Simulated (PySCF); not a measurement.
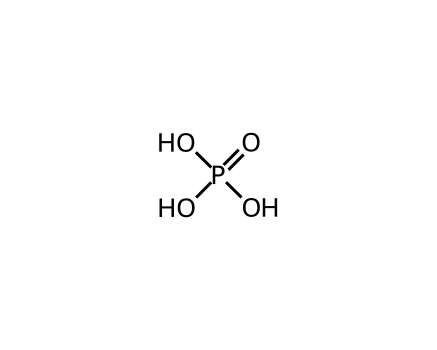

Structural formula above. Computed geometry: GFN2-xTB optimisation. No frequency run is at hand to confirm it as a minimum.

What does the molecule look like in three dimensions?

The molecule is H3O4P. Its SMILES string is `O=P(O)(O)O`. It has no ring. Coordination: 1 P tetrahedral; 3 O bent.

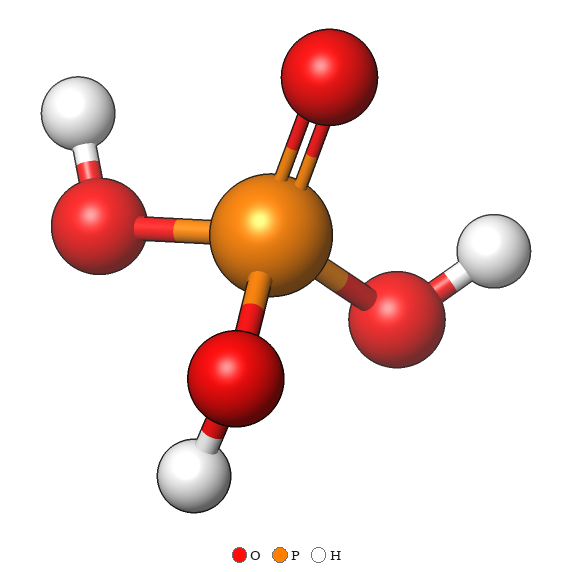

Time and hardware: the TDDFT CAM-B3LYP/def2-SVPD run behind this (8 atoms in its input) took 12 s of wall time on one thread (processor not recorded).
